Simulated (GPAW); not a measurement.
**Core-hole calculation of the Zn K edge in Zn2P2O7 (C2/m)**

What does one-electron theory with a core hole give for the Zn K edge of Zn2P2O7 (C2/m)?

Program: GPAW 26.7.0. Level of theory: X-ray absorption from dipole matrix elements to empty bands, plane-wave PAW LDA. Results are calculated unless marked as measured.

## Step 1: Starting point

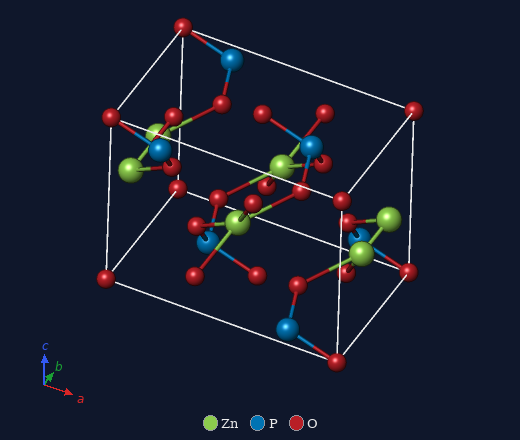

The starting structure, seen slightly off an axis (zinc green, phosphorus blue, oxygen red). This picture shows the conventional cell, with its axes. Bonds to atoms that aren't drawn are left out. Some periodic images of atoms are drawn too.

Coordinates:

```
Zn P O
1.0
     3.32626   -4.19431    0.00000
     3.32626    4.19431    0.00000
    -1.16029    0.00000    4.40835
Zn P O
2 2 7
Cartesian
  2.7461 -1.5993 2.2042
  2.7461 1.5993 2.2042
  0.3748 0.0000 3.9987
  5.1174 0.0000 0.4096
  3.2104 0.0000 3.4703
  0.0000 0.0000 0.0000
  2.2818 0.0000 0.9380
  4.8550 -1.2757 1.2215
  0.6372 -1.2757 3.1869
  0.6372 1.2757 3.1869
  4.8550 1.2757 1.2215
```

## Step 2: Ground state of the crystal

A plain self-consistent run shows whether there is a gap, which decides the set-up of the core-hole run.

The input, scf.py:

```python
import numpy as np
from ase import Atoms
from ase.parallel import parprint, paropen
from gpaw import GPAW, PW, FermiDirac, Mixer, MixerDif, setup_paths
from gpaw.test import gen
setup_paths.insert(0, '.')
gen('Zn', name='nch1s', xcname='LDA', corehole=(1, 0, 0), write_xml=True)
from gpaw.mpi import world
world.barrier()

atoms = Atoms('Zn2P2O7',
    cell=[[3.326265, -4.194315, 0],
     [3.326265, 4.194315, 0],
     [-1.160289, 0, 4.408351]],
    scaled_positions=[[0.690655, 0.309345, 0.5],
     [0.309345, 0.690655, 0.5],
     [0.214549, 0.214549, 0.907076],
     [0.785451, 0.785451, 0.092924],
     [0.619886, 0.619886, 0.78722],
     [0, 0, 0],
     [0.380114, 0.380114, 0.21278],
     [0.930197, 0.626059, 0.277078],
     [0.373941, 0.069803, 0.722922],
     [0.069803, 0.373941, 0.722922],
     [0.626059, 0.930197, 0.277078]],
    pbc=True)
atoms.calc = calc = GPAW(legacy_gpaw=True, mode=PW(500), xc='LDA', setups={0: 'nch1s'},
    kpts={'size': (5, 5, 6), 'gamma': True}, occupations=FermiDirac(0.05),
    charge=0, mixer=Mixer(0.1, 5, 50), maxiter=150,
    convergence={'density': 0.0001}, txt='scf.txt')
energy = atoms.get_potential_energy() + calc.get_reference_energy()
ef = calc.get_fermi_level()
out = dict(energy=energy, fermi=ef, forces=atoms.get_forces().tolist())
parprint(f'all-electron energy {energy:.4f} eV, Fermi level {ef:.4f} eV')
ev = np.array([[calc.get_eigenvalues(k, s) for k in range(len(calc.get_ibz_k_points()))] for s in range(calc.get_number_of_spins())])
out['homo'], out['lumo'], out['counts'] = ev[ev < ef].max(), ev[ev > ef].min(), sorted(set((ev < ef).sum((0, 2)).tolist()))
out['filled'] = (ev[:, 0] < ef).sum(1).tolist()
import json
with paropen('out.json', 'w') as f:
    json.dump(out, f)
```

Launch:

```console
> OMP_NUM_THREADS=1 mpirun -n 4 gpaw python scf.py
```

Numbers of over 12 decimals in the logs are rounded to 6 here.

Output:

```text
Input parameters:
  convergence: {density: 0.0001}
  kpts: {gamma: True,
         size: (5, 5, 6)}
  maxiter: 150
  mixer: {backend: pulay,
          beta: 0.1,
          method: separate,
          nmaxold: 5,
          weight: 50}
  mode: {ecut: 500.0,
         name: pw}
  occupations: {fixmagmom: False,
                name: fermi-dirac,
                width: 0.05}
  setups: {0: nch1s}

Initialize ...

[... PAW data sets ...]

Reference energy: -130316.371501  # eV

Spin-paired calculation

[... convergence settings ...]
Symmetries present (total): 2
  [... symmetry matrices ...]

150 k-points: 5 x 5 x 6 Monkhorst-Pack grid + [0.000000,0.000000,1/12]
48 k-points in the irreducible part of the Brillouin zone
       k-points in crystal coordinates                weights
   0:     0.00000000    0.00000000    0.00000000          1/150
   1:     0.00000000    0.00000000    0.16666667          2/150
   2:     0.00000000    0.00000000    0.33333333          2/150
   3:     0.00000000    0.00000000    0.50000000          1/150
   4:     0.20000000   -0.20000000    0.00000000          2/150
   5:     0.20000000   -0.20000000    0.16666667          4/150
   6:     0.20000000   -0.20000000    0.33333333          4/150
   7:     0.20000000   -0.20000000    0.50000000          2/150
   8:     0.20000000    0.00000000   -0.33333333          4/150
   9:     0.20000000    0.00000000   -0.16666667          4/150
          ...
  47:     0.40000000    0.40000000    0.50000000          2/150

Wave functions: Plane wave expansion
  Cutoff energy: 500.000 eV
  Number of coefficients (min, max): 3102, 3137
  Pulay-stress correction: 0.000000 eV/Ang^3 (de/decut=0.000000)
  Using FFTW library
  Wavefunction extrapolation:
    Improved wavefunction reuse through dual PAW basis

Occupation numbers: Fermi-Dirac:
  width: 0.0500  # eV

Eigensolver
   Davidson(niter=2)

Densities:
  Coarse grid: 28*28*24 grid
  Fine grid: 56*56*48 grid
  Total Charge: 0.000000

Density mixing:
  Method: separate
  Backend: pulay
  Linear mixing parameter: 0.1
  old densities: 5
  Width of damping distribution: 1.1
  Damping of long wavelength oscillations: 50

[... Hamiltonian set-up ...]
Number of atoms: 11
Number of atomic orbitals: 54
Number of bands in calculation: 50
Number of valence electrons: 76
Bands to converge: occupied

... initialized

Initializing position-dependent things.

Density initialized from atomic densities
Creating initial wave functions:
  50 bands from LCAO basis set

         PO     O
         O     Zn
                    O
             OZn
        O          OP

Atomic positions and initial magnetic moments

Positions:
   0 Zn     2.746120   -1.599334    2.204175    ( 0.0000,  0.0000,  0.0000)
   1 Zn     2.746120    1.599334    2.204175    ( 0.0000,  0.0000,  0.0000)
   2 P      0.374823   -0.000000    3.998709    ( 0.0000,  0.0000,  0.0000)
   3 P      5.117418   -0.000000    0.409642    ( 0.0000,  0.0000,  0.0000)
   4 O      3.210408    0.000000    3.470342    ( 0.0000,  0.0000,  0.0000)
   5 O      0.000000    0.000000    0.000000    ( 0.0000,  0.0000,  0.0000)
   6 O      2.281833    0.000000    0.938009    ( 0.0000,  0.0000,  0.0000)
   7 O      4.855029   -1.275651    1.221457    ( 0.0000,  0.0000,  0.0000)
   8 O      0.637212   -1.275651    3.186894    ( 0.0000,  0.0000,  0.0000)
   9 O      0.637212    1.275651    3.186894    ( 0.0000,  0.0000,  0.0000)
  10 O      4.855029    1.275651    1.221457    ( 0.0000,  0.0000,  0.0000)

Unit cell:
           periodic     x           y           z      points  spacing
  1. axis:    yes    3.326265   -4.194315    0.000000    28     0.1823
  2. axis:    yes    3.326265    4.194315    0.000000    28     0.1823
  3. axis:    yes   -1.160289    0.000000    4.408351    24     0.1837

  Lengths:   5.353160   5.353160   4.558490
  Angles:   99.100011  99.100011 103.168262

Effective grid spacing dv^(1/3) = 0.1870

iter:   1   -84.404577
iter:   2   -80.786189   -0.34  -0.87
iter:   3   -76.539429   -0.57  -0.97
iter:   4   -76.612137   -1.38  -1.36
iter:   5   -76.458891   -2.08  -1.56
iter:   6   -76.421666   -3.32  -2.17
iter:   7   -76.416411   -3.52  -2.42
iter:   8   -76.416203c  -4.23  -2.76
iter:   9   -76.416344c  -3.86  -2.92
iter:  10   -76.415028c  -4.53  -2.94
iter:  11   -76.414994c  -5.16  -3.32
iter:  12   -76.414952c  -5.97  -3.51
iter:  13   -76.414943c  -6.39  -3.64
iter:  14   -76.414939c  -7.19  -4.12c
iter:  15   -76.414938c  -7.09  -4.24c
iter:  16   -76.414938c  -8.47c -4.76c

Converged after 16 iterations.

Dipole moment: (0.000000, 0.000000, -0.000000) |e|*Ang

Energy contributions relative to reference atoms: (reference = -130316.371501)

Kinetic:        +63.141976
Potential:      -50.619071
External:        +0.000000
XC:             -88.835633
Entropy (-ST):   -0.000000
Local:           -0.102210
SIC:             +0.000000
--------------------------
Free energy:    -76.414938
Extrapolated:   -76.414938

Showing only first 2 kpts
 Kpt  Band  Eigenvalues  Occupancy
  0    36      2.43675    2.00000
  0    37      2.65240    2.00000
  0    38      6.65559    0.00000
  0    39      9.72712    0.00000

  1    36      2.50289    2.00000
  1    37      2.68277    2.00000
  1    38      7.11703    0.00000
  1    39      9.69103    0.00000

Fermi level: 4.28239

Gap: 3.500 eV
Transition (v -> c):
  (s=0, k=3, n=37, [0.00, 0.00, 0.50]) -> (s=0, k=0, n=38, [0.00, 0.00, 0.00])
Direct/indirect transitions are different
Direct gap: 4.003 eV
Transition at: (s=0, k=0, n=37, [0.00, 0.00, 0.00])

Forces in eV/Ang:
  0 Zn    0.00000    0.07302    0.00000
  1 Zn    0.00000   -0.07302    0.00000
  2 P    -0.03806   -0.00000    0.01277
  3 P     0.03806   -0.00000   -0.01277
  4 O    -0.23892    0.00000   -0.43470
  5 O     0.00000    0.00000    0.00000
  6 O     0.23892    0.00000    0.43470
  7 O     0.10190   -0.29910    0.27598
  8 O    -0.10190   -0.29910   -0.27598
  9 O    -0.10190    0.29910   -0.27598
 10 O     0.10190    0.29910    0.27598
Scalar-relativistic atomic LDA calculation for Zn (Zinc, Z=30)
Core hole in 1s state (1s occupation: 2.0)
600 radial gridpoints.
|------------------------------------------------|
|------------------------------------------------|
[... the atom generator's iteration count ...]

Energy contributions:
-------------------------
Kinetic:    +1820.136505
XC:           -68.759408
Potential:  -3544.299429
-------------------------
Total:      -1792.922333

state      eigenvalue         ekin         rmax
-----------------------------------------------
1s^2.0 :  -349.206168   449.580746        0.033
2s^2.0 :   -42.473795    85.129008        0.190
2p^6.0 :   -36.877768    83.147768        0.152
3s^2.0 :    -4.724967    18.930386        0.589
3p^6.0 :    -3.060180    16.736648        0.592
3d^10.0:    -0.383140    11.061255        0.564
4s^2.0 :    -0.228494     1.468588        2.078
4p^0.0 :    -0.045217     0.573191        3.031
-----------------------------------------------
(units: Bohr and Hartree)

Generating PAW setup
Kinetic energy of the core from tauc = 1724.019189
Cutoffs:
rc(s)=2.430
rc(p)=2.400
rc(d)=2.230
rc(vbar)=2.260
rc(comp)=2.200
rc(nct)=2.430

Kinetic energy of the core states: 1706.586777
Charge: 0.0
Core electrons: 18.0
Valence electrons: 12.0
Pseudo-core charge: 0.107007
Shape function alpha=2.066
Pseudo-electron charge 3.914685
state    eigenvalue         norm
--------------------------------
4s(2) :    -0.228494     1.130383
*s    :     0.771506
4p(0) :    -0.045217     1.008310
*p    :     0.954783
3d(10):    -0.383140     0.154691
*d    :     0.616860
--------------------------------

Diagonalizing with gridspacing h=0.050

state   all-electron     PAW
-------------------------------
4s:      -0.228494    -0.228671
4p:      -0.045217    -0.045275
3d:      -0.383140    -0.383726
*f:                    0.072913
-------------------------------
all-electron energy -130392.7864 eV, Fermi level 4.2824 eV
```

It took 42 s on 4 MPI ranks of Arm Neoverse V2, shared host; peak memory 0.27 GiB; 2.8 min of CPU time.

The mesh shows a gap of 3.50 eV, so the hole is first treated in a charged cell, without the excited electron.

## Step 3: Spectrum without a core hole, Zn atom 1

Without a hole the spectrum is the empty density of states of the right symmetry on the absorber, weighted by matrix elements. It needs only the small cell and serves as the baseline. The data set with a hole of occupation 0 only carries the core orbital.

The absorber has 2 O at 2.05 Å, 2 O at 2.09 Å and 2 O at 2.35 Å (6-fold, site symmetry 2).

The input, xas.py:

```python
import numpy as np
from ase import Atoms
from ase.parallel import parprint, paropen
from gpaw import GPAW, PW, FermiDirac, Mixer, MixerDif, setup_paths
from gpaw.test import gen
setup_paths.insert(0, '.')
gen('Zn', name='nch1s', xcname='LDA', corehole=(1, 0, 0), write_xml=True)
from gpaw.mpi import world
world.barrier()

atoms = Atoms('Zn2P2O7',
    cell=[[3.326265, -4.194315, 0],
     [3.326265, 4.194315, 0],
     [-1.160289, 0, 4.408351]],
    scaled_positions=[[0.690655, 0.309345, 0.5],
     [0.309345, 0.690655, 0.5],
     [0.214549, 0.214549, 0.907076],
     [0.785451, 0.785451, 0.092924],
     [0.619886, 0.619886, 0.78722],
     [0, 0, 0],
     [0.380114, 0.380114, 0.21278],
     [0.930197, 0.626059, 0.277078],
     [0.373941, 0.069803, 0.722922],
     [0.069803, 0.373941, 0.722922],
     [0.626059, 0.930197, 0.277078]],
    pbc=True)
atoms.calc = calc = GPAW(legacy_gpaw=True, mode=PW(500), xc='LDA', setups={0: 'nch1s'},
    kpts={'size': (5, 5, 6), 'gamma': True}, occupations=FermiDirac(0.02),
    charge=0, mixer=Mixer(0.1, 5, 50), maxiter=150,
    convergence={'density': 0.0001}, txt='scf.txt')
energy = atoms.get_potential_energy() + calc.get_reference_energy()
ef = calc.get_fermi_level()
out = dict(energy=energy, fermi=ef, forces=atoms.get_forces().tolist())
parprint(f'all-electron energy {energy:.4f} eV, Fermi level {ef:.4f} eV')
ev = np.array([[calc.get_eigenvalues(k, s) for k in range(len(calc.get_ibz_k_points()))] for s in range(calc.get_number_of_spins())])
out['homo'], out['lumo'], out['counts'] = ev[ev < ef].max(), ev[ev > ef].min(), sorted(set((ev < ef).sum((0, 2)).tolist()))
out['filled'] = (ev[:, 0] < ef).sum(1).tolist()

from ase.units import Ha
from gpaw.xas import dipole_matrix_elements
nb = int(calc.get_number_of_electrons() / 2) + 76
top, nb = nb, nb + 8 + nb // 12
nscf = calc.fixed_density(kpts={'size': (4, 4, 4), 'gamma': True}, nbands=nb,
    convergence={'bands': top, 'eigenstates': 1e-5}, maxiter=60, txt='nscf.txt')
cell = atoms.cell.array
ops = [cell.T @ U.T @ np.linalg.inv(cell.T) for U in nscf.wfs.kd.symmetry.op_scc]
filled = [38]  # bands filled in the ground state, by spin
E = np.arange(-25, 34, 0.1)
fwhm = np.interp(E, [4, 25], [1.67, 3.5])
Y, X, zero, highest = 0, 0, 1e9, 1e9
for spin in range(nscf.get_number_of_spins()):
    wfs = nscf.wfs
    A = dipole_matrix_elements(wfs.setups[0])
    eps = np.zeros((wfs.kd.nibzkpts, nb))
    d = np.zeros((3, A.shape[1], wfs.kd.nibzkpts, nb), complex)
    for kpt in wfs.kpt_u:
        if kpt.s == spin and 0 in kpt.P_ani:
            eps[kpt.k] = kpt.eps_n * Ha
            d[:, :, kpt.k] = (kpt.weight * wfs.nspins / 2) ** 0.5 * np.inner(A, kpt.P_ani[0])
    world.sum(eps)
    world.sum(d)
    T = np.einsum('amkn,bmkn->abkn', d, d.conj()).real
    T = sum(np.einsum('ai,ijkn,bj->abkn', R, T, R) for R in ops) / len(ops)
    empty = np.ones_like(eps, bool) & (np.arange(nb) >= filled[spin])
    zero, highest = min(zero, eps[empty].min()), min(highest, eps[:, top - 1].min())
    lines = [(eps, T, empty)] if spin == 0 else lines + [(eps, T, empty)]
for eps, T, empty in lines:
    f = np.einsum('aakn->akn', T).reshape(3, -1)
    x = eps.ravel() - zero
    w = np.interp(x, E, fwhm) / 2.35482
    g = np.exp(-0.5 * ((E[:, None] - x) / w) ** 2) / (w * (2 * np.pi) ** 0.5)
    Y = Y + (f * empty.ravel()) @ g.T
    X = X + (f * ~empty.ravel()) @ g.T
out.update(E=E.round(2).tolist(), xas=Y.tolist(), xes=X.tolist(), zero=zero, valid=highest - zero, nk=len(eps), nb=nb)
for i in range(0, len(E), 10):
    parprint(f'{E[i]:7.2f}', *(f'{v:10.3e}' for v in Y[:, i]))
import json
with paropen('out.json', 'w') as f:
    json.dump(out, f)
```

Launch:

```console
> OMP_NUM_THREADS=1 mpirun -n 4 gpaw python xas.py
```

Output:

```text
Input parameters:
  convergence: {density: 0.0001}
  kpts: {gamma: True,
         size: (5, 5, 6)}
  maxiter: 150
  mixer: {backend: pulay,
          beta: 0.1,
          method: separate,
          nmaxold: 5,
          weight: 50}
  mode: {ecut: 500.0,
         name: pw}
  occupations: {fixmagmom: False,
                name: fermi-dirac,
                width: 0.02}
  setups: {0: nch1s}

Initialize ...

[...]
*d    :     0.616860
--------------------------------

Diagonalizing with gridspacing h=0.050

state   all-electron     PAW
-------------------------------
4s:      -0.228494    -0.228671
4p:      -0.045217    -0.045275
3d:      -0.383140    -0.383726
*f:                    0.072913
-------------------------------
all-electron energy -130392.7864 eV, Fermi level 4.0824 eV
[...]
32.00  1.569e-07  9.771e-08  1.154e-07
  33.00  1.578e-07  8.980e-08  1.213e-07
[key lines of the parts left out:]
Converged after 16 iterations.
Dipole moment: (0.000000, 0.000000, -0.000000) |e|*Ang
Free energy:    -76.414938
Fermi level: 4.08239
```

The job ended after 80 s (4 MPI ranks; peak memory 0.38 GiB; 5.3 min of CPU time).

The Zn K spectrum, Zn atom 1, no core hole (energy from the lowest empty level; intensity scaled to a mean of 1 over the first 20 eV; polarised curves are means over the symmetry-equivalent atoms):

```tsv
E (eV)	isotropic	ε ∥ x	ε ∥ y	ε ∥ z
-2.0	0.00	0.00	0.00	0.00
-0.5	0.00	0.00	0.00	0.00
1.0	0.01	0.01	0.02	0.01
2.5	0.11	0.11	0.08	0.15
4.0	0.78	0.76	0.44	1.14
5.5	1.21	1.22	0.84	1.57
7.0	1.27	1.41	1.15	1.25
8.5	1.57	2.21	1.58	0.91
10.0	1.87	2.25	1.93	1.44
11.5	1.59	1.31	1.69	1.78
13.0	1.14	0.77	1.37	1.28
14.5	0.96	0.58	1.28	1.03
16.0	0.86	0.72	1.08	0.77
17.5	0.90	0.97	0.97	0.75
19.0	0.85	0.90	0.85	0.80
20.5	0.77	0.70	0.80	0.81
22.0	0.77	0.60	0.84	0.86
23.5	0.76	0.57	0.86	0.84
25.0	0.69	0.55	0.77	0.74
26.5	0.67	0.57	0.72	0.73
28.0	0.70	0.63	0.68	0.80
29.5	0.71	0.74	0.64	0.76
31.0	0.69	0.83	0.58	0.66
```

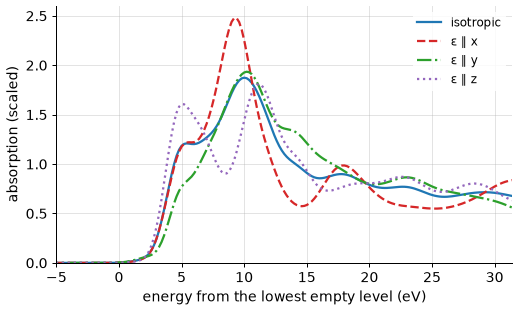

The Zn K edge, Zn atom 1, no core hole: main maxima at 10.0, 17.8 and 29.2 eV.

Main maxima below 30 eV (height): 10.0 eV (1.87), 17.8 eV (0.90) and 29.2 eV (0.72). A K edge sees empty p states on the absorber.

The same matrix elements for filled bands give the Zn K emission of Zn atom 1 (ground-state approximation; energy from the lowest empty level, largest value 1):

```tsv
E (eV)	emission
-24.0	0.02
-22.5	0.05
-21.0	0.13
-19.5	0.01
-18.0	0.00
-16.5	0.00
-15.0	0.02
-13.5	0.02
-12.0	0.12
-10.5	0.39
-9.0	0.54
-7.5	0.94
-6.0	0.87
-4.5	0.50
-3.0	0.06
-1.5	0.00
0.0	0.00
1.5	0.00
3.0	0.00
```

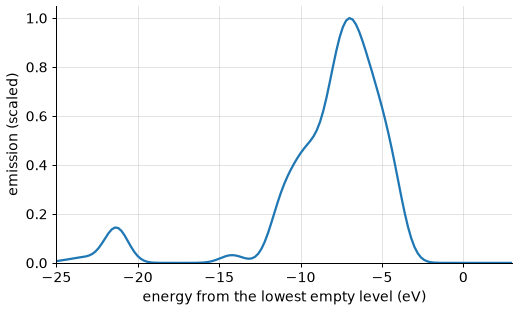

X-ray emission from the filled bands.

Emission maxima: -21.4 eV (0.14) and -7.0 eV (1.00).

## Step 4: Reference energy of the supercell

The photon energy needs a difference of total energies, so the cell and mesh of the coming hole run are first run without a hole.

The input, scf.py:

```python
import numpy as np
from ase import Atoms
from ase.parallel import parprint, paropen
from gpaw import GPAW, PW, FermiDirac, Mixer, MixerDif, setup_paths
from gpaw.test import gen
setup_paths.insert(0, '.')
gen('Zn', name='nch1s', xcname='LDA', corehole=(1, 0, 0), write_xml=True)
from gpaw.mpi import world
world.barrier()

atoms = Atoms('Zn4P4O14',
    cell=[[2.165976, -4.194315, 4.408351],
     [2.165976, 4.194315, 4.408351],
     [-6.65253, 0, 0]],
    scaled_positions=[[0.440655, 0.059345, 0.75],
     [0.940655, 0.559345, 0.25],
     [0.059345, 0.440655, 0.75],
     [0.559345, 0.940655, 0.25],
     [0.453538, 0.453538, 0.238989],
     [0.953538, 0.953538, 0.738989],
     [0.046462, 0.046462, 0.261011],
     [0.546462, 0.546462, 0.761011],
     [0.39361, 0.39361, 0.773724],
     [0.89361, 0.89361, 0.273724],
     [0, 0, 0],
     [0.5, 0.5, 0.5],
     [0.10639, 0.10639, 0.726276],
     [0.60639, 0.60639, 0.226276],
     [0.290608, 0.98647, 0.360411],
     [0.790608, 0.48647, 0.860411],
     [0.51353, 0.209392, 0.139589],
     [0.01353, 0.709392, 0.639589],
     [0.209392, 0.51353, 0.139589],
     [0.709392, 0.01353, 0.639589],
     [0.98647, 0.290608, 0.360411],
     [0.48647, 0.790608, 0.860411]],
    pbc=True)
atoms.calc = calc = GPAW(legacy_gpaw=True, mode=PW(500), xc='LDA', setups={0: 'nch1s'},
    kpts={'size': (3, 3, 3), 'gamma': True}, occupations=FermiDirac(0.02),
    charge=0, mixer=Mixer(0.1, 5, 50), maxiter=150,
    convergence={'density': 0.0001}, txt='scf.txt')
energy = atoms.get_potential_energy() + calc.get_reference_energy()
ef = calc.get_fermi_level()
out = dict(energy=energy, fermi=ef, forces=atoms.get_forces().tolist())
parprint(f'all-electron energy {energy:.4f} eV, Fermi level {ef:.4f} eV')
ev = np.array([[calc.get_eigenvalues(k, s) for k in range(len(calc.get_ibz_k_points()))] for s in range(calc.get_number_of_spins())])
out['homo'], out['lumo'], out['counts'] = ev[ev < ef].max(), ev[ev > ef].min(), sorted(set((ev < ef).sum((0, 2)).tolist()))
out['filled'] = (ev[:, 0] < ef).sum(1).tolist()
import json
with paropen('out.json', 'w') as f:
    json.dump(out, f)
```

Launch:

```console
> OMP_NUM_THREADS=1 mpirun -n 4 gpaw python scf.py
```

Output:

```text
Input parameters:
  convergence: {density: 0.0001}
  kpts: {gamma: True,
         size: (3, 3, 3)}
  maxiter: 150
  mixer: {backend: pulay,
          beta: 0.1,
          method: separate,
          nmaxold: 5,
          weight: 50}
  mode: {ecut: 500.0,
         name: pw}
  occupations: {fixmagmom: False,
                name: fermi-dirac,
                width: 0.02}
  setups: {0: nch1s}

Initialize ...

[...]
*s    :     0.771506
4p(0) :    -0.045217     1.008310
*p    :     0.954783
3d(10):    -0.383140     0.154691
*d    :     0.616860
--------------------------------

Diagonalizing with gridspacing h=0.050

state   all-electron     PAW
-------------------------------
4s:      -0.228494    -0.228671
4p:      -0.045217    -0.045275
3d:      -0.383140    -0.383726
*f:                    0.072913
-------------------------------
all-electron energy -260785.5981 eV, Fermi level 4.0438 eV
[key lines of the parts left out:]
Converged after 17 iterations.
Dipole moment: (-0.000000, -0.000000, -0.000000) |e|*Ang
Free energy:   -152.855138
Fermi level: 4.04385
```

The job ended after 81 s (4 MPI ranks; peak memory 0.38 GiB; 5.4 min of CPU time).

Reference energy: -260785.598 eV with the cores included.

(Continued in part 2 of 3.)

[Banner, clock and machine lines of the logs are left out without a mark of their own.]

[Logs are printed without paths, hosts, clocks, repeated set-up lines and the standing remarks that a program may print on its own settings, such as how far it seeks lower states.]

[Hosts, paths, dates, database ids (printed as entryN), source tags and the programs' standing remarks are cut or masked in the printed files.]

[Lists of maxima count a maximum above −3 eV only where it reaches 4 % of the highest in the window and stands out from its surroundings by 2 % of it (1.5 % where it reaches 55 %); shoulders and weaker maxima are passed over, and of the rest the first, up to two pre-edge ones and the few strongest are named.]
